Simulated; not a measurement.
BHClOF: molecular dynamics (part 1 of 4)

BHClOF, computed with RKS B3LYP-D4/def2-SVP.

It belongs to a series of runs on one base structure; here: dynamics from the start. Figures and captions count atoms from 1; the log counts them from 0 in places.

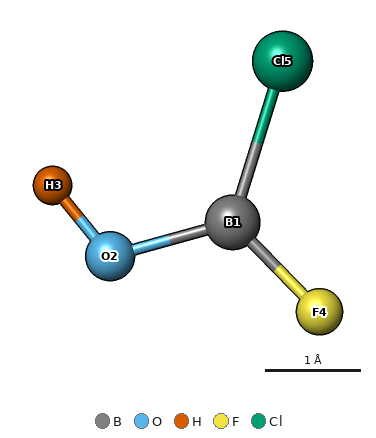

Fig. 1: The input geometry (ball-and-stick view, seen on its broad side; atoms are numbered from 1 in the order of the input). Bond lengths as drawn: B–Cl 1.78 Å, B–F 1.32 Å, B–O 1.34 Å and H–O 0.97 Å.

Input file
```yaml
crystal:
  periodic: [false, false, false]
  atoms:
    - { symbol: B, position_ang: [-0.034901, -0.027611, 0.013667] }
    - { symbol: O, position_ang: [-0.012738, -0.115646, 1.352698] }
    - { symbol: H, position_ang: [-0.88728, -0.174349, 1.756607] }
    - { symbol: F, position_ang: [1.1074, 0.057538, -0.640623] }
    - { symbol: Cl, position_ang: [-1.549682, -0.021333, -0.915249] }
basis:
  gaussian: { orbitals: def2-SVP }
hamiltonian:
  xc: b3lyp
  dispersion: d4
md:
  timestep: 0.5
  n_steps: 250
  ensemble: nve
  temperature: 300.0
  initial_velocities: maxwell_boltzmann
  seed: 337558
```

Machine: 1 thread of Arm Neoverse V1, 112 GiB of memory available, shared host.

Launched with:
```bash
dft run input.yaml --threads 1 --pin off --max-ram 2048MiB --backend cpu --events-out ev --progress --plain --runs-dir out
```

The program's output
```
Engine: dft, aarch64-unknown-linux-gnu
Functional definition: B3LYP
  parameter a0 = 0.2
  parameter ax = 0.72
  parameter ac = 0.81
  exchange = (1 - a0 - ax)*slater_x + ax*b88_x + a0*exact_x
  correlation = (1 - ac)*vwn_rpa_c + ac*lyp_c
671 factors; integrals over basis functions are off by at most 4.0e-4 eV
mean field evaluation 1: about -17971.5135 eV, gradient 5.1e1 eV
mean field evaluation 2: about -17964.3616 eV, gradient 8.2e1 eV
mean field evaluation 4: about -17975.7376 eV, gradient 3.0e0 eV
mean field evaluation 8: about -17975.7892 eV, gradient 1.1e-1 eV
mean field -17975.78927648 eV, -660.5980714830 hartree, gradient 5.3e-5 eV, S^2 0.000000; 0 other end points of the search recorded, 0 dependent functions left out
the calculation of the forces begins
reference -17975.78945207 eV, -660.5980779358 hartree; 20, 20 occupied and 45, 45 virtual orbitals, 671 factors
md step     0: t =     0.00 fs  T =   300.0 K  F+E_penalty+E_count = -17975.92272221 eV  E_kin = 0.116334 eV  conserved = -17975.80638821 eV  (24 SCF iters)
these checks for a lower state are left out or cut short: starts, cluster_reference, orbital_swaps, neighbouring_geometries, increment
671 factors; integrals over basis functions are off by at most 4.0e-4 eV
mean field evaluation 16: about -17975.7498 eV, gradient 1.7e-3 eV
mean field -17975.78814782 eV, -660.5980300055 hartree, gradient 9.6e-6 eV, S^2 0.000000; 0 other end points of the search recorded, 0 dependent functions left out
the calculation of the forces begins
reference -17975.78832338 eV, -660.5980364572 hartree; 20, 20 occupied and 45, 45 virtual orbitals, 671 factors
md step     1: t =     0.50 fs  T =   297.1 K  F+E_penalty+E_count = -17975.92157916 eV  E_kin = 0.115199 eV  conserved = -17975.80638040 eV  (30 SCF iters, 3 dispersion substeps)
[... from here on the SCF iterations and repeated set-up lines of each step are left out, up to the last step ...]
md step     2: t =     1.00 fs  T =   288.7 K  F+E_penalty+E_count = -17975.91830423 eV  E_kin = 0.111957 eV  conserved = -17975.80634685 eV  (30 SCF iters, 3 dispersion substeps)
md step     3: t =     1.50 fs  T =   276.3 K  F+E_penalty+E_count = -17975.91344588 eV  E_kin = 0.107143 eV  conserved = -17975.80630242 eV  (31 SCF iters, 3 dispersion substeps)
md step     4: t =     2.00 fs  T =   261.6 K  F+E_penalty+E_count = -17975.90771890 eV  E_kin = 0.101455 eV  conserved = -17975.80626433 eV  (31 SCF iters, 3 dispersion substeps)
md step     5: t =     2.50 fs  T =   246.2 K  F+E_penalty+E_count = -17975.90173480 eV  E_kin = 0.095490 eV  conserved = -17975.80624463 eV  (31 SCF iters, 3 dispersion substeps)
md step     6: t =     3.00 fs  T =   231.0 K  F+E_penalty+E_count = -17975.89580983 eV  E_kin = 0.089564 eV  conserved = -17975.80624627 eV  (31 SCF iters, 3 dispersion substeps)
md step     7: t =     3.50 fs  T =   215.7 K  F+E_penalty+E_count = -17975.88991799 eV  E_kin = 0.083656 eV  conserved = -17975.80626230 eV  (31 SCF iters, 3 dispersion substeps)
md step     8: t =     4.00 fs  T =   199.9 K  F+E_penalty+E_count = -17975.88380242 eV  E_kin = 0.077524 eV  conserved = -17975.80627841 eV  (31 SCF iters, 3 dispersion substeps)
md step     9: t =     4.50 fs  T =   182.9 K  F+E_penalty+E_count = -17975.87720124 eV  E_kin = 0.070922 eV  conserved = -17975.80627905 eV  (31 SCF iters, 3 dispersion substeps)
md step    10: t =     5.00 fs  T =   164.6 K  F+E_penalty+E_count = -17975.87009278 eV  E_kin = 0.063838 eV  conserved = -17975.80625492 eV  (31 SCF iters, 3 dispersion substeps)
md step    11: t =     5.50 fs  T =   146.0 K  F+E_penalty+E_count = -17975.86283869 eV  E_kin = 0.056629 eV  conserved = -17975.80620953 eV  (24 SCF iters, 3 dispersion substeps)
md step    12: t =     6.00 fs  T =   128.9 K  F+E_penalty+E_count = -17975.85612758 eV  E_kin = 0.049968 eV  conserved = -17975.80615977 eV  (23 SCF iters, 3 dispersion substeps)
md step    13: t =     6.50 fs  T =   115.0 K  F+E_penalty+E_count = -17975.85071608 eV  E_kin = 0.044588 eV  conserved = -17975.80612779 eV  (23 SCF iters, 3 dispersion substeps)
md step    14: t =     7.00 fs  T =   105.6 K  F+E_penalty+E_count = -17975.84709158 eV  E_kin = 0.040964 eV  conserved = -17975.80612793 eV  (23 SCF iters, 3 dispersion substeps)
md step    15: t =     7.50 fs  T =   100.8 K  F+E_penalty+E_count = -17975.84525325 eV  E_kin = 0.039095 eV  conserved = -17975.80615801 eV  (23 SCF iters, 3 dispersion substeps)
md step    16: t =     8.00 fs  T =    99.4 K  F+E_penalty+E_count = -17975.84474639 eV  E_kin = 0.038546 eV  conserved = -17975.80620047 eV  (23 SCF iters, 3 dispersion substeps)
md step    17: t =     8.50 fs  T =    99.8 K  F+E_penalty+E_count = -17975.84492711 eV  E_kin = 0.038694 eV  conserved = -17975.80623361 eV  (26 SCF iters, 3 dispersion substeps)
md step    18: t =     9.00 fs  T =   100.7 K  F+E_penalty+E_count = -17975.84528952 eV  E_kin = 0.039045 eV  conserved = -17975.80624437 eV  (23 SCF iters, 3 dispersion substeps)
md step    19: t =     9.50 fs  T =   101.7 K  F+E_penalty+E_count = -17975.84566812 eV  E_kin = 0.039434 eV  conserved = -17975.80623369 eV  (23 SCF iters, 3 dispersion substeps)
md step    20: t =    10.00 fs  T =   103.2 K  F+E_penalty+E_count = -17975.84622760 eV  E_kin = 0.040014 eV  conserved = -17975.80621372 eV  (23 SCF iters, 3 dispersion substeps)
md step    21: t =    10.50 fs  T =   105.9 K  F+E_penalty+E_count = -17975.84727681 eV  E_kin = 0.041076 eV  conserved = -17975.80620047 eV  (23 SCF iters, 3 dispersion substeps)
md step    22: t =    11.00 fs  T =   110.4 K  F+E_penalty+E_count = -17975.84901945 eV  E_kin = 0.042813 eV  conserved = -17975.80620635 eV  (23 SCF iters, 3 dispersion substeps)
md step    23: t =    11.50 fs  T =   116.4 K  F+E_penalty+E_count = -17975.85136074 eV  E_kin = 0.045126 eV  conserved = -17975.80623477 eV  (23 SCF iters, 3 dispersion substeps)
md step    24: t =    12.00 fs  T =   122.7 K  F+E_penalty+E_count = -17975.85385333 eV  E_kin = 0.047574 eV  conserved = -17975.80627886 eV  (23 SCF iters, 3 dispersion substeps)
md step    25: t =    12.50 fs  T =   127.6 K  F+E_penalty+E_count = -17975.85580840 eV  E_kin = 0.049485 eV  conserved = -17975.80632321 eV  (24 SCF iters, 3 dispersion substeps)
md step    26: t =    13.00 fs  T =   129.4 K  F+E_penalty+E_count = -17975.85653927 eV  E_kin = 0.050190 eV  conserved = -17975.80634960 eV  (24 SCF iters, 3 dispersion substeps)
md step    27: t =    13.50 fs  T =   127.1 K  F+E_penalty+E_count = -17975.85564514 eV  E_kin = 0.049300 eV  conserved = -17975.80634526 eV  (24 SCF iters, 3 dispersion substeps)
md step    28: t =    14.00 fs  T =   120.9 K  F+E_penalty+E_count = -17975.85320424 eV  E_kin = 0.046893 eV  conserved = -17975.80631088 eV  (24 SCF iters, 3 dispersion substeps)
md step    29: t =    14.50 fs  T =   112.2 K  F+E_penalty+E_count = -17975.84975846 eV  E_kin = 0.043496 eV  conserved = -17975.80626226 eV  (23 SCF iters, 3 dispersion substeps)
md step    30: t =    15.00 fs  T =   102.7 K  F+E_penalty+E_count = -17975.84606573 eV  E_kin = 0.039843 eV  conserved = -17975.80622307 eV  (23 SCF iters, 3 dispersion substeps)
md step    31: t =    15.50 fs  T =    94.2 K  F+E_penalty+E_count = -17975.84273641 eV  E_kin = 0.036526 eV  conserved = -17975.80621085 eV  (23 SCF iters, 3 dispersion substeps)
md step    32: t =    16.00 fs  T =    87.0 K  F+E_penalty+E_count = -17975.83996702 eV  E_kin = 0.033741 eV  conserved = -17975.80622567 eV  (23 SCF iters, 3 dispersion substeps)
md step    33: t =    16.50 fs  T =    80.7 K  F+E_penalty+E_count = -17975.83753885 eV  E_kin = 0.031288 eV  conserved = -17975.80625057 eV  (23 SCF iters, 3 dispersion substeps)
md step    34: t =    17.00 fs  T =    74.3 K  F+E_penalty+E_count = -17975.83507524 eV  E_kin = 0.028812 eV  conserved = -17975.80626328 eV  (23 SCF iters, 3 dispersion substeps)
md step    35: t =    17.50 fs  T =    67.4 K  F+E_penalty+E_count = -17975.83238239 eV  E_kin = 0.026132 eV  conserved = -17975.80625016 eV  (23 SCF iters, 3 dispersion substeps)
md step    36: t =    18.00 fs  T =    60.5 K  F+E_penalty+E_count = -17975.82966292 eV  E_kin = 0.023450 eV  conserved = -17975.80621295 eV  (23 SCF iters, 3 dispersion substeps)
md step    37: t =    18.50 fs  T =    55.0 K  F+E_penalty+E_count = -17975.82749438 eV  E_kin = 0.021328 eV  conserved = -17975.80616602 eV  (23 SCF iters, 3 dispersion substeps)
md step    38: t =    19.00 fs  T =    52.8 K  F+E_penalty+E_count = -17975.82660868 eV  E_kin = 0.020480 eV  conserved = -17975.80612830 eV  (23 SCF iters, 3 dispersion substeps)
md step    39: t =    19.50 fs  T =    55.4 K  F+E_penalty+E_count = -17975.82759690 eV  E_kin = 0.021482 eV  conserved = -17975.80611464 eV  (23 SCF iters, 3 dispersion substeps)
md step    40: t =    20.00 fs  T =    63.3 K  F+E_penalty+E_count = -17975.83067435 eV  E_kin = 0.024544 eV  conserved = -17975.80613019 eV  (26 SCF iters, 3 dispersion substeps)
md step    41: t =    20.50 fs  T =    75.9 K  F+E_penalty+E_count = -17975.83559717 eV  E_kin = 0.029428 eV  conserved = -17975.80616876 eV  (23 SCF iters, 3 dispersion substeps)
md step    42: t =    21.00 fs  T =    91.7 K  F+E_penalty+E_count = -17975.84175832 eV  E_kin = 0.035543 eV  conserved = -17975.80621518 eV  (23 SCF iters, 3 dispersion substeps)
md step    43: t =    21.50 fs  T =   108.8 K  F+E_penalty+E_count = -17975.84842499 eV  E_kin = 0.042174 eV  conserved = -17975.80625129 eV  (23 SCF iters, 3 dispersion substeps)
md step    44: t =    22.00 fs  T =   125.7 K  F+E_penalty+E_count = -17975.85502054 eV  E_kin = 0.048756 eV  conserved = -17975.80626437 eV  (23 SCF iters, 3 dispersion substeps)
md step    45: t =    22.50 fs  T =   142.0 K  F+E_penalty+E_count = -17975.86132023 eV  E_kin = 0.055066 eV  conserved = -17975.80625448 eV  (23 SCF iters, 3 dispersion substeps)
md step    46: t =    23.00 fs  T =   157.9 K  F+E_penalty+E_count = -17975.86744996 eV  E_kin = 0.061214 eV  conserved = -17975.80623559 eV  (31 SCF iters, 3 dispersion substeps)
md step    47: t =    23.50 fs  T =   173.9 K  F+E_penalty+E_count = -17975.87367254 eV  E_kin = 0.067444 eV  conserved = -17975.80622846 eV  (31 SCF iters, 3 dispersion substeps)
md step    48: t =    24.00 fs  T =   190.4 K  F+E_penalty+E_count = -17975.88007640 eV  E_kin = 0.073829 eV  conserved = -17975.80624722 eV  (31 SCF iters, 3 dispersion substeps)
md step    49: t =    24.50 fs  T =   206.5 K  F+E_penalty+E_count = -17975.88636510 eV  E_kin = 0.080075 eV  conserved = -17975.80628964 eV  (31 SCF iters, 3 dispersion substeps)
md step    50: t =    25.00 fs  T =   220.6 K  F+E_penalty+E_count = -17975.89189266 eV  E_kin = 0.085554 eV  conserved = -17975.80633821 eV  (31 SCF iters, 3 dispersion substeps)
md step    51: t =    25.50 fs  T =   230.9 K  F+E_penalty+E_count = -17975.89592834 eV  E_kin = 0.089557 eV  conserved = -17975.80637111 eV  (31 SCF iters, 3 dispersion substeps)
md step    52: t =    26.00 fs  T =   236.2 K  F+E_penalty+E_count = -17975.89798651 eV  E_kin = 0.091612 eV  conserved = -17975.80637494 eV  (31 SCF iters, 3 dispersion substeps)
md step    53: t =    26.50 fs  T =   236.4 K  F+E_penalty+E_count = -17975.89803227 eV  E_kin = 0.091682 eV  conserved = -17975.80635043 eV  (31 SCF iters, 3 dispersion substeps)
md step    54: t =    27.00 fs  T =   232.5 K  F+E_penalty+E_count = -17975.89647034 eV  E_kin = 0.090160 eV  conserved = -17975.80631014 eV  (31 SCF iters, 3 dispersion substeps)
md step    55: t =    27.50 fs  T =   226.1 K  F+E_penalty+E_count = -17975.89395061 eV  E_kin = 0.087680 eV  conserved = -17975.80627099 eV  (31 SCF iters, 3 dispersion substeps)
md step    56: t =    28.00 fs  T =   218.8 K  F+E_penalty+E_count = -17975.89110137 eV  E_kin = 0.084854 eV  conserved = -17975.80624691 eV  (31 SCF iters, 3 dispersion substeps)
md step    57: t =    28.50 fs  T =   211.6 K  F+E_penalty+E_count = -17975.88830729 eV  E_kin = 0.082063 eV  conserved = -17975.80624398 eV  (31 SCF iters, 3 dispersion substeps)
md step    58: t =    29.00 fs  T =   204.6 K  F+E_penalty+E_count = -17975.88561268 eV  E_kin = 0.079354 eV  conserved = -17975.80625859 eV  (31 SCF iters, 3 dispersion substeps)
md step    59: t =    29.50 fs  T =   197.3 K  F+E_penalty+E_count = -17975.88277875 eV  E_kin = 0.076500 eV  conserved = -17975.80627902 eV  (26 SCF iters, 3 dispersion substeps)
md step    60: t =    30.00 fs  T =   188.7 K  F+E_penalty+E_count = -17975.87947014 eV  E_kin = 0.073180 eV  conserved = -17975.80628987 eV  (31 SCF iters, 3 dispersion substeps)
md step    61: t =    30.50 fs  T =   178.5 K  F+E_penalty+E_count = -17975.87549750 eV  E_kin = 0.069219 eV  conserved = -17975.80627899 eV  (31 SCF iters, 3 dispersion substeps)
md step    62: t =    31.00 fs  T =   167.0 K  F+E_penalty+E_count = -17975.87100729 eV  E_kin = 0.064763 eV  conserved = -17975.80624429 eV  (31 SCF iters, 3 dispersion substeps)
md step    63: t =    31.50 fs  T =   155.5 K  F+E_penalty+E_count = -17975.86651278 eV  E_kin = 0.060316 eV  conserved = -17975.80619718 eV  (31 SCF iters, 3 dispersion substeps)
md step    64: t =    32.00 fs  T =   145.9 K  F+E_penalty+E_count = -17975.86272041 eV  E_kin = 0.056563 eV  conserved = -17975.80615789 eV  (23 SCF iters, 3 dispersion substeps)
md step    65: t =    32.50 fs  T =   139.5 K  F+E_penalty+E_count = -17975.86022130 eV  E_kin = 0.054077 eV  conserved = -17975.80614479 eV  (23 SCF iters, 3 dispersion substeps)
md step    66: t =    33.00 fs  T =   136.8 K  F+E_penalty+E_count = -17975.85921357 eV  E_kin = 0.053050 eV  conserved = -17975.80616312 eV  (23 SCF iters, 3 dispersion substeps)
md step    67: t =    33.50 fs  T =   137.2 K  F+E_penalty+E_count = -17975.85942334 eV  E_kin = 0.053222 eV  conserved = -17975.80620161 eV  (23 SCF iters, 3 dispersion substeps)
md step    68: t =    34.00 fs  T =   139.3 K  F+E_penalty+E_count = -17975.86027390 eV  E_kin = 0.054034 eV  conserved = -17975.80623973 eV  (31 SCF iters, 3 dispersion substeps)
md step    69: t =    34.50 fs  T =   141.7 K  F+E_penalty+E_count = -17975.86119623 eV  E_kin = 0.054936 eV  conserved = -17975.80625982 eV  (31 SCF iters, 3 dispersion substeps)
md step    70: t =    35.00 fs  T =   143.5 K  F+E_penalty+E_count = -17975.86189807 eV  E_kin = 0.055642 eV  conserved = -17975.80625597 eV  (31 SCF iters, 3 dispersion substeps)
md step    71: t =    35.50 fs  T =   145.0 K  F+E_penalty+E_count = -17975.86245551 eV  E_kin = 0.056220 eV  conserved = -17975.80623513 eV  (31 SCF iters, 3 dispersion substeps)
md step    72: t =    36.00 fs  T =   147.0 K  F+E_penalty+E_count = -17975.86320595 eV  E_kin = 0.056994 eV  conserved = -17975.80621188 eV  (24 SCF iters, 3 dispersion substeps)
md step    73: t =    36.50 fs  T =   150.4 K  F+E_penalty+E_count = -17975.86452022 eV  E_kin = 0.058319 eV  conserved = -17975.80620110 eV  (24 SCF iters, 3 dispersion substeps)
md step    74: t =    37.00 fs  T =   155.6 K  F+E_penalty+E_count = -17975.86656813 eV  E_kin = 0.060356 eV  conserved = -17975.80621176 eV  (24 SCF iters, 3 dispersion substeps)
md step    75: t =    37.50 fs  T =   162.3 K  F+E_penalty+E_count = -17975.86917677 eV  E_kin = 0.062933 eV  conserved = -17975.80624353 eV  (31 SCF iters, 3 dispersion substeps)
md step    76: t =    38.00 fs  T =   169.0 K  F+E_penalty+E_count = -17975.87183639 eV  E_kin = 0.065550 eV  conserved = -17975.80628663 eV  (31 SCF iters, 3 dispersion substeps)
md step    77: t =    38.50 fs  T =   174.2 K  F+E_penalty+E_count = -17975.87385710 eV  E_kin = 0.067532 eV  conserved = -17975.80632487 eV  (31 SCF iters, 3 dispersion substeps)
md step    78: t =    39.00 fs  T =   176.1 K  F+E_penalty+E_count = -17975.87462492 eV  E_kin = 0.068283 eV  conserved = -17975.80634199 eV  (26 SCF iters, 3 dispersion substeps)
md step    79: t =    39.50 fs  T =   174.1 K  F+E_penalty+E_count = -17975.87385608 eV  E_kin = 0.067526 eV  conserved = -17975.80632961 eV  (31 SCF iters, 3 dispersion substeps)
md step    80: t =    40.00 fs  T =   168.7 K  F+E_penalty+E_count = -17975.87172547 eV  E_kin = 0.065432 eV  conserved = -17975.80629313 eV  (31 SCF iters, 3 dispersion substeps)
md step    81: t =    40.50 fs  T =   161.3 K  F+E_penalty+E_count = -17975.86878116 eV  E_kin = 0.062530 eV  conserved = -17975.80625094 eV  (23 SCF iters, 3 dispersion substeps)
md step    82: t =    41.00 fs  T =   153.3 K  F+E_penalty+E_count = -17975.86566220 eV  E_kin = 0.059437 eV  conserved = -17975.80622486 eV  (23 SCF iters, 3 dispersion substeps)
md step    83: t =    41.50 fs  T =   145.8 K  F+E_penalty+E_count = -17975.86276691 eV  E_kin = 0.056540 eV  conserved = -17975.80622679 eV  (23 SCF iters, 3 dispersion substeps)
md step    84: t =    42.00 fs  T =   138.8 K  F+E_penalty+E_count = -17975.86007242 eV  E_kin = 0.053821 eV  conserved = -17975.80625097 eV  (23 SCF iters, 3 dispersion substeps)
md step    85: t =    42.50 fs  T =   131.4 K  F+E_penalty+E_count = -17975.85722075 eV  E_kin = 0.050943 eV  conserved = -17975.80627790 eV  (23 SCF iters, 3 dispersion substeps)
md step    86: t =    43.00 fs  T =   122.6 K  F+E_penalty+E_count = -17975.85381216 eV  E_kin = 0.047525 eV  conserved = -17975.80628723 eV  (23 SCF iters, 3 dispersion substeps)
md step    87: t =    43.50 fs  T =   112.0 K  F+E_penalty+E_count = -17975.84971538 eV  E_kin = 0.043446 eV  conserved = -17975.80626938 eV  (23 SCF iters, 3 dispersion substeps)
md step    88: t =    44.00 fs  T =   100.5 K  F+E_penalty+E_count = -17975.84521503 eV  E_kin = 0.038985 eV  conserved = -17975.80622978 eV  (23 SCF iters, 3 dispersion substeps)
md step    89: t =    44.50 fs  T =    89.6 K  F+E_penalty+E_count = -17975.84093202 eV  E_kin = 0.034748 eV  conserved = -17975.80618427 eV  (23 SCF iters, 3 dispersion substeps)
md step    90: t =    45.00 fs  T =    81.1 K  F+E_penalty+E_count = -17975.83758073 eV  E_kin = 0.031430 eV  conserved = -17975.80615047 eV  (23 SCF iters, 3 dispersion substeps)
md step    91: t =    45.50 fs  T =    76.2 K  F+E_penalty+E_count = -17975.83569214 eV  E_kin = 0.029552 eV  conserved = -17975.80614056 eV  (22 SCF iters, 3 dispersion substeps)
md step    92: t =    46.00 fs  T =    75.5 K  F+E_penalty+E_count = -17975.83542369 eV  E_kin = 0.029267 eV  conserved = -17975.80615642 eV  (23 SCF iters, 3 dispersion substeps)
md step    93: t =    46.50 fs  T =    78.2 K  F+E_penalty+E_count = -17975.83653142 eV  E_kin = 0.030343 eV  conserved = -17975.80618888 eV  (24 SCF iters, 3 dispersion substeps)
md step    94: t =    47.00 fs  T =    83.3 K  F+E_penalty+E_count = -17975.83851526 eV  E_kin = 0.032294 eV  conserved = -17975.80622120 eV  (23 SCF iters, 3 dispersion substeps)
md step    95: t =    47.50 fs  T =    89.3 K  F+E_penalty+E_count = -17975.84088119 eV  E_kin = 0.034645 eV  conserved = -17975.80623626 eV  (23 SCF iters, 3 dispersion substeps)
md step    96: t =    48.00 fs  T =    95.9 K  F+E_penalty+E_count = -17975.84340488 eV  E_kin = 0.037179 eV  conserved = -17975.80622564 eV  (23 SCF iters, 3 dispersion substeps)
md step    97: t =    48.50 fs  T =   103.3 K  F+E_penalty+E_count = -17975.84625657 eV  E_kin = 0.040060 eV  conserved = -17975.80619608 eV  (24 SCF iters, 3 dispersion substeps)
md step    98: t =    49.00 fs  T =   112.8 K  F+E_penalty+E_count = -17975.84989192 eV  E_kin = 0.043724 eV  conserved = -17975.80616790 eV  (24 SCF iters, 3 dispersion substeps)
md step    99: t =    49.50 fs  T =   125.3 K  F+E_penalty+E_count = -17975.85473875 eV  E_kin = 0.048575 eV  conserved = -17975.80616388 eV  (23 SCF iters, 3 dispersion substeps)
md step   100: t =    50.00 fs  T =   140.9 K  F+E_penalty+E_count = -17975.86085184 eV  E_kin = 0.054657 eV  conserved = -17975.80619441 eV  (26 SCF iters, 3 dispersion substeps)
md step   101: t =    50.50 fs  T =   158.6 K  F+E_penalty+E_count = -17975.86775703 eV  E_kin = 0.061507 eV  conserved = -17975.80625015 eV  (23 SCF iters, 3 dispersion substeps)
md step   102: t =    51.00 fs  T =   176.1 K  F+E_penalty+E_count = -17975.87459433 eV  E_kin = 0.068286 eV  conserved = -17975.80630787 eV  (23 SCF iters, 3 dispersion substeps)
md step   103: t =    51.50 fs  T =   191.2 K  F+E_penalty+E_count = -17975.88047251 eV  E_kin = 0.074128 eV  conserved = -17975.80634484 eV  (31 SCF iters, 3 dispersion substeps)
md step   104: t =    52.00 fs  T =   202.4 K  F+E_penalty+E_count = -17975.88481966 eV  E_kin = 0.078469 eV  conserved = -17975.80635091 eV  (31 SCF iters, 3 dispersion substeps)
md step   105: t =    52.50 fs  T =   209.4 K  F+E_penalty+E_count = -17975.88754374 eV  E_kin = 0.081212 eV  conserved = -17975.80633154 eV  (31 SCF iters, 3 dispersion substeps)
md step   106: t =    53.00 fs  T =   213.1 K  F+E_penalty+E_count = -17975.88895288 eV  E_kin = 0.082651 eV  conserved = -17975.80630220 eV  (31 SCF iters, 3 dispersion substeps)
```

Cost: the B3LYP-D4/def2-SVP dynamics run behind this (5 atoms in its input) needed 8 min on one thread of Arm Neoverse V1. The machine was shared, and the program was a development build.
